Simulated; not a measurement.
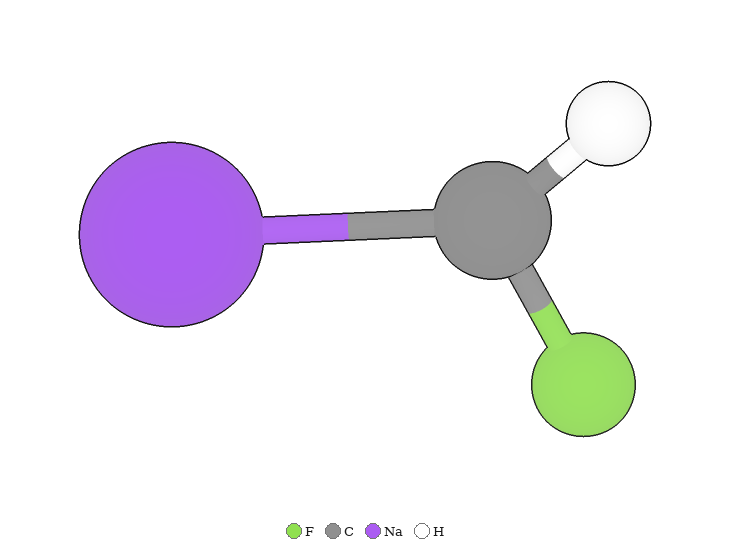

The species is neutral and a spin doublet. The geometry was computed by an optimisation with PBE0-D4/def2-TZVP. No frequency run is at hand to confirm it as a minimum. Level of theory: UKS B3LYP-D4/def2-TZVPP.

Computed properties:

The species is CHFNa (`F[CH][Na]`).
- ⟨S²⟩ of the determinant: 0.758

Timing: the B3LYP-D4/def2-TZVPP run behind this (4 atoms in its input) needed 2.7 s (wall time) on 2 threads of Arm Neoverse V2. The host was shared, and the program was a development build.
